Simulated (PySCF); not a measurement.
SiAs (charge +1, triplet)

```xyz
2

Si    0.0000    0.0000   -1.6950
As    0.0000    0.0000    0.6330
```

Computed with PBE0/def2-TZVPPD, non-relativistic Hamiltonian with scalar-relativistic core potentials where named, at a bond length of 2.328 Å (PySCF 2.14.0).

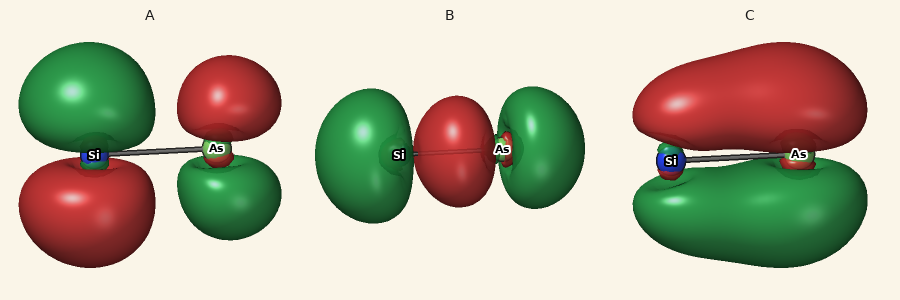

Figure 1. Three frontier α-spin orbitals, each drawn at the value that holds 80 % of its norm (green and red are the two phases), in no order; of a degenerate pair one member is drawn.

Name the orbitals and rank them from lowest to highest energy.

Answer. Orbital C: π, occupied in this spin, −13.78 eV; mainly on As (75 %).
Orbital B: σ, occupied in this spin, −13.37 eV; shared between the atoms (Si 50 %, As 50 %).
Orbital A: π, empty in this spin, −9.01 eV; mainly on Si (75 %).

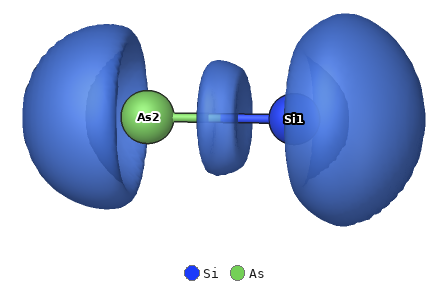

Figure 2. Isosurface of the electron localisation function at 0.75 (blue), seen from one side. Only the valence region is drawn (cores and ρ < 0.01 e/Å³ removed).

Where are the electrons localised?

Answer. The surface consists of one region between bonded As–Si atoms (shared pairs), one lobe on As, pointing away from the bonds (non-bonding electrons) and one lobe on Si, pointing away from the bonds (non-bonding electrons).


Si–As (2.33 Å): the ELF peaks at about 0.90 between the atoms: localised, covalent bonding.

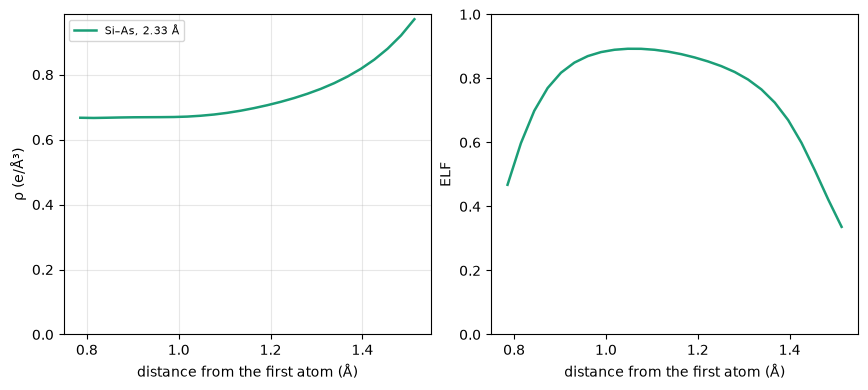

Figure 3. Total electron density and ELF along straight lines between neighbouring atoms. The curves leave out the atomic cores.

What can be read from the curves?

Answer. Si–As (2.33 Å): the density is about 0.7 e/Å³ at the midpoint; the ELF peaks at about 0.90 between the atoms; a shared electron pair.
